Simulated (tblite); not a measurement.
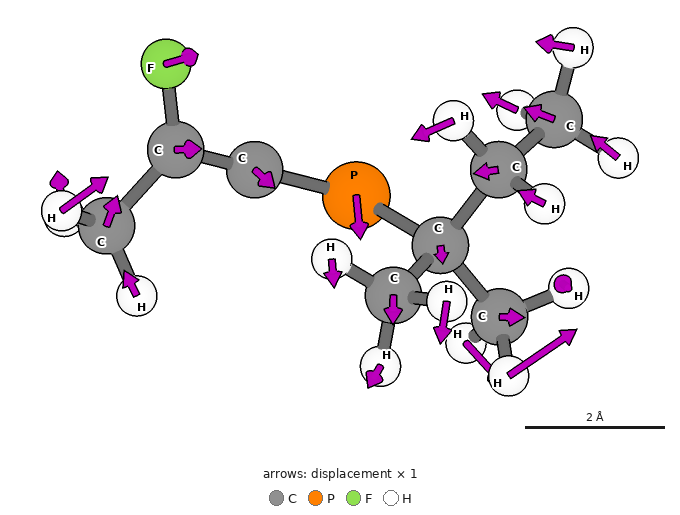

A relaxation of C8H14FP. The starting structure is drawn; purple arrows show the displacements, at their true length. The two geometries are superimposed by the best rigid fit.

The picture is a ball-and-stick view, seen face on.

Level of theory: tblite, GFN2-xTB geometry optimisation, gas phase. 

Q: Which element moves most?

A: Hydrogen: up to 1.22 Å, against 0.82 Å for fluorine.

Q: What happened in the run?

A: An H atom moves most after the best rigid fit: 1.22 Å. Largest moves by element: H 1.22 Å, F 0.82 Å, P 0.71 Å, C 0.52 Å. Near-neighbour distances that change, for instance: C–P 1.855 → 1.914 Å, C–H 1.132 → 1.090 Å, C–P 1.672 → 1.634 Å, C–F 1.335 → 1.370 Å. Bond angles that change, for instance: C–C–F 126.7° → 112.3°, C–P–C 112.7° → 100.4°, C–C–C 116.4° → 127.3°. Among other motions, groups turn about C–C by about 45°, C–C by about 30°, C–P by about 30°. The energy falls by 1.087 eV in 214 geometry steps.

Cost: the GFN2-xTB geometry optimisation behind this (24 atoms in its input) took 2.1 s (wall time) on one thread of Arm Neoverse V1, with a peak memory of 0.18 GiB. The host was shared with other jobs.
